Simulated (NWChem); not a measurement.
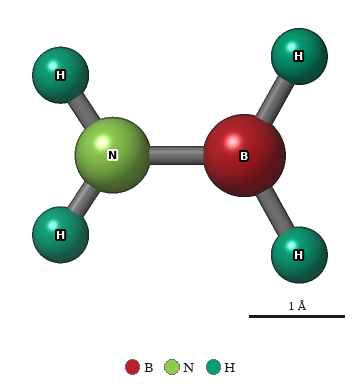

*The structure as given in the input (ball-and-stick view, seen on its broad side).*

Bond lengths as drawn: B–H 1.20 Å, B–N 1.38 Å and H–N 1.01 Å.

# BNH₄: single-point calculation

BNH₄, computed with B3LYP/STO-3G, RKS, dispersion D2 (NWChem 7.3.0).

Input file
```
start bh4n
title "BH4N energy"
memory stack 880 mb heap 220 mb global 1100 mb
charge 0

geometry units angstroms noautosym nocenter noautoz
  B       -0.064060       1.764240       2.918380
  N       -0.227490       3.086530       2.540420
  H       -0.947780       1.216770       3.511910
  H        0.956630       1.203360       2.641780
  H        0.472720       3.607450       2.040290
  H       -1.057710       3.618210       2.739510
end

basis spherical bse
  * library STO-3G
end

dft
  xc b3lyp
  mult 1
  disp vdw 2
  grid fine
  convergence energy 1e-08
  iterations 100
  mulliken
  noprint "final vectors analysis"
end

task dft
```

Run on 1 thread of Intel Xeon @ 2.50GHz (Skylake/Cascade Lake), 16 GiB of memory available, shared host.

Launched with:
```bash
nwchem bh4n.nw > bh4n.out
```

What the program printed
```
Northwest Computational Chemistry Package (NWChem) 7.3.0
             --------------------------------------------------------

           Job information
           ---------------

    nwchem branch   = 7.3.0
    use scalapack   = T
    input           = bh4n.nw
    prefix          = bh4n.
    data base       = ./bh4n.db
    status          = startup
    nproc           =        1

           Memory information
           ------------------

    heap     =     28835834 doubles =      220.0 Mbytes
    stack    =    115343359 doubles =      880.0 Mbytes
    global   =    144179200 doubles =     1100.0 Mbytes (distinct from heap & stack)
    total    =    288358393 doubles =     2200.0 Mbytes
    verify   = yes
    hardfail = no

           Directory information
           ---------------------

  0 permanent = .
  0 scratch   = .

                                NWChem Input Module
                                -------------------

                                    BH4N energy
                                    -----------

 Scaling coordinates for geometry "geometry" by  1.889725989
 (inverse scale =  0.529177249)

                             Geometry "geometry" -> ""
                             -------------------------

 Output coordinates in angstroms (scale by  1.889725989 to convert to a.u.)

  No.       Tag          Charge          X              Y              Z
 ---- ---------------- ---------- -------------- -------------- --------------
    1 B                    5.0000    -0.06406000     1.76424000     2.91838000
    2 N                    7.0000    -0.22749000     3.08653000     2.54042000
    3 H                    1.0000    -0.94778000     1.21677000     3.51191000
    4 H                    1.0000     0.95663000     1.20336000     2.64178000
    5 H                    1.0000     0.47272000     3.60745000     2.04029000
    6 H                    1.0000    -1.05771000     3.61821000     2.73951000

      Atomic Mass
      -----------

      B                 11.009310
      N                 14.003070
      H                  1.007825

 Effective nuclear repulsion energy (a.u.)      32.3161043735

            Nuclear Dipole moment (a.u.)
            ----------------------------
        X                 Y               Z
 ---------------- ---------------- ----------------
    -4.7032823212    75.7264226226    81.8408767230

            XYZ format geometry
            -------------------
     6
 geometry
 B                    -0.06406000     1.76424000     2.91838000
 N                    -0.22749000     3.08653000     2.54042000
 H                    -0.94778000     1.21677000     3.51191000
 H                     0.95663000     1.20336000     2.64178000
 H                     0.47272000     3.60745000     2.04029000
 H                    -1.05771000     3.61821000     2.73951000

 ==============================================================================
                                internuclear distances
 ------------------------------------------------------------------------------
       center one      |      center two      | atomic units |  angstroms
 ------------------------------------------------------------------------------
    2 N                |   1 B                |     2.61713  |     1.38492
    3 H                |   1 B                |     2.26212  |     1.19706
    4 H                |   1 B                |     2.26208  |     1.19704
    5 H                |   2 N                |     1.90083  |     1.00587
    6 H                |   2 N                |     1.90064  |     1.00578
 ------------------------------------------------------------------------------
                         number of included internuclear distances:          5
 ==============================================================================

 ==============================================================================
                                 internuclear angles
 ------------------------------------------------------------------------------
        center 1       |       center 2       |       center 3       |  degrees
 ------------------------------------------------------------------------------
    2 N                |   1 B                |   3 H                |   119.00
    2 N                |   1 B                |   4 H                |   119.01
    3 H                |   1 B                |   4 H                |   121.99
    1 B                |   2 N                |   5 H                |   123.23
    1 B                |   2 N                |   6 H                |   123.24
    5 H                |   2 N                |   6 H                |   113.53
 ------------------------------------------------------------------------------
                            number of included internuclear angles:          6
 ==============================================================================

 Summary of "ao basis" -> "" (spherical)
 ------------------------------------------------------------------------------
       Tag                 Description            Shells   Functions and Types
 ---------------- ------------------------------  ------  ---------------------
 *                           STO-3G                   on all atoms

                                 NWChem DFT Module
                                 -----------------

                                    BH4N energy

                      Basis "ao basis" -> "ao basis" (spherical)
                      -----
  [basis functions not shown]

 Summary of "ao basis" -> "ao basis" (spherical)
 ------------------------------------------------------------------------------
       Tag                 Description            Shells   Functions and Types
 ---------------- ------------------------------  ------  ---------------------
 B                           STO-3G                  3        5   2s1p
 N                           STO-3G                  3        5   2s1p
 H                           STO-3G                  1        1   1s

 Summary of "ao basis" -> "ao basis" (spherical)
 ------------------------------------------------------------------------------
       Tag                 Description            Shells   Functions and Types
 ---------------- ------------------------------  ------  ---------------------
 B                           STO-3G                  3        5   2s1p
 N                           STO-3G                  3        5   2s1p
 H                           STO-3G                  1        1   1s

  Caching 1-el integrals
  itol2e modified to match energy
  convergence criterion.
  tol_rho modified to match energy
  convergence criterion.

            General Information
            -------------------
          SCF calculation type: DFT
          Wavefunction type:  closed shell.
          No. of atoms     :     6
          No. of electrons :    16
           Alpha electrons :     8
            Beta electrons :     8
          Charge           :     0
          Spin multiplicity:     1
          Use of symmetry is: off; symmetry adaption is: off
          Maximum number of iterations: 100
          AO basis - number of functions:    14
                     number of shells:    10
          Convergence on energy requested:  1.00D-08
          Convergence on density requested:  1.00D-05
          Convergence on gradient requested:  5.00D-04

              XC Information
              --------------
                         B3LYP Method XC Potential
                     Hartree-Fock (Exact) Exchange  0.200
                        Slater Exchange Functional  0.800 local
                    Becke 1988 Exchange Functional  0.720 non-local
              Lee-Yang-Parr Correlation Functional  0.810
                  VWN I RPA Correlation Functional  0.190 local

             Grid Information
             ----------------
          Grid used for XC integration:  fine
          Radial quadrature: Mura-Knowles
          Angular quadrature: Lebedev.
          Tag              B.-S. Rad. Rad. Pts. Rad. Cut. Ang. Pts.
          ---              ---------- --------- --------- ---------
          B                   0.85       70           7.0       590
          N                   0.65       70           7.0       590
          H                   0.35       60           9.0       590
          Grid pruning is: on
          Number of quadrature shells:   380
          Spatial weights used:  Erf1

          Convergence Information
          -----------------------
          Convergence aids based upon iterative change in
          total energy or number of iterations.
          Levelshifting, if invoked, occurs when the
          HOMO/LUMO gap drops below (HL_TOL):  1.00D-02
          DIIS, if invoked, will attempt to extrapolate
          using up to (NFOCK): 10 stored Fock matrices.

                    Damping( 0%)  Levelshifting(0.5)       DIIS
                  --------------- ------------------- ---------------
          dE  on:    start            ASAP                start
          dE off:    2 iters        100 iters           100 iters

      Screening Tolerance Information
      -------------------------------
          Density screening/tol_rho:  1.00D-11
          AO Gaussian exp screening on grid/accAOfunc:  18
          CD Gaussian exp screening on grid/accCDfunc:  20
          XC Gaussian exp screening on grid/accXCfunc:  20
          Schwarz screening/accCoul:  1.00D-09

      Dispersion Parameters
      ---------------------

          s6 scale factor :        1.050000000000
              vdW contrib :       -0.001934422956

      Superposition of Atomic Density Guess
      -------------------------------------

 Sum of atomic energies:         -79.64031598

      Non-variational initial energy
      ------------------------------

 Total energy =     -79.986620
 1-e energy   =    -172.331259
 2-e energy   =      60.028534
 HOMO         =      -0.197362
 LUMO         =       0.276217

   Time after variat. SCF:      0.1

     ---------------------------------------------
      Total Density - Mulliken Population Analysis
     ---------------------------------------------

    Atom       Charge   Shell Charges
 -----------   ------   -------------------------------------------------------
    1 B    5     4.63   1.99  1.05  1.58
    2 N    7     7.66   2.00  1.54  4.12
    3 H    1     1.12   1.12
    4 H    1     1.12   1.12
    5 H    1     0.73   0.73
    6 H    1     0.73   0.73
   Time prior to 1st pass:      0.1

 Grid_pts file          = ./bh4n.gridpts.0
 Record size in doubles =  12289        No. of grid_pts per rec  =   3070
 Max. records in memory =     82        Max. recs in file   = *********

           Memory utilization after 1st SCF pass:
           Heap Space remaining (MW):        0.00                  54
          Stack Space remaining (MW):      115.34           115343108

   convergence    iter        energy       DeltaE   RMS-Dens  Diis-err    time
 ---------------- ----- ----------------- --------- --------- ---------  ------
 d= 0,ls=0.0,diis     1    -80.9726661010 -1.13D+02  4.53D-02  1.37D-01     0.3
 d= 0,ls=0.0,diis     2    -80.9785291629 -5.86D-03  2.57D-02  1.22D-01     0.5
 d= 0,ls=0.0,diis     3    -80.9954191087 -1.69D-02  5.89D-03  7.50D-03     0.7
 d= 0,ls=0.0,diis     4    -80.9966385620 -1.22D-03  4.93D-04  3.79D-05     0.8
 d= 0,ls=0.0,diis     5    -80.9966450156 -6.45D-06  8.21D-05  9.93D-07     1.0
 d= 0,ls=0.0,diis     6    -80.9966452070 -1.91D-07  5.28D-06  2.25D-09     1.2
 d= 0,ls=0.0,diis     7    -80.9966452077 -6.33D-10  1.61D-07  4.64D-12     1.3

         Total DFT energy =      -80.996645207670
      One electron energy =     -172.761997844525
           Coulomb energy =       71.996315739992
    Exchange-Corr. energy =      -12.545133053648
 Nuclear repulsion energy =       32.316104373466

    Dispersion correction =       -0.001934422956

 Numeric. integr. density =       16.000000016859

     Total iterative time =      1.3s

     ---------------------------------------------
      Total Density - Mulliken Population Analysis
     ---------------------------------------------

    Atom       Charge   Shell Charges
 -----------   ------   -------------------------------------------------------
    1 B    5     4.83   1.99  0.92  1.92
    2 N    7     7.45   1.99  1.49  3.97
    3 H    1     1.07   1.07
    4 H    1     1.07   1.07
    5 H    1     0.79   0.79
    6 H    1     0.79   0.79

     -------------------------------------------
      Total Density - Lowdin Population Analysis
     -------------------------------------------

    Atom       Charge   Shell Charges
 -----------   ------   -------------------------------------------------------
    1 B    5     4.98   1.98  0.91  2.10
    2 N    7     7.18   1.99  1.23  3.95
    3 H    1     1.06   1.06
    4 H    1     1.06   1.06
    5 H    1     0.86   0.86
    6 H    1     0.86   0.86

 center of mass
 --------------
 x =  -0.29093558 y =   4.70844101 z =   5.12204888

 moments of inertia (a.u.)
 ------------------
          66.463549254206           7.412986241150           2.810135980743
           7.412986241150          18.741661866257          16.936701493528
           2.810135980743          16.936701493528          71.017982995225

     Multipole analysis of the density
     ---------------------------------

     L   x y z        total         alpha         beta         nuclear
     -   - - -        -----         -----         ----         -------
     0   0 0 0     -0.000000     -8.000000     -8.000000     16.000000

     1   1 0 0     -0.102530      2.300376      2.300376     -4.703282
     1   0 1 0      0.829659    -37.448382    -37.448382     75.726423
     1   0 0 1     -0.237263    -41.039070    -41.039070     81.840877

     2   2 0 0     -8.958270    -10.797103    -10.797103     12.635936
     2   1 1 0     -0.779151     13.187490     13.187490    -27.154131
     2   1 0 1     -0.665687     13.441879     13.441879    -27.549445
     2   0 2 0     -1.285510   -199.342361   -199.342361    397.399213
     2   0 1 1      3.014725   -186.608730   -186.608730    376.232185
     2   0 0 2    -11.809259   -217.920606   -217.920606    424.031952

 Task  times  cpu:        1.3s     wall:        1.3s
 Total times  cpu:        1.3s     wall:        1.3s
```

Key numbers

```tsv
quantity	value
outcome	converged
total energy	−80.996645 hartree
dispersion energy	−0.001934 hartree
basis functions	14
dipole moment	2.21 D
wall time	1.9 s
peak memory	0.11 GiB
```
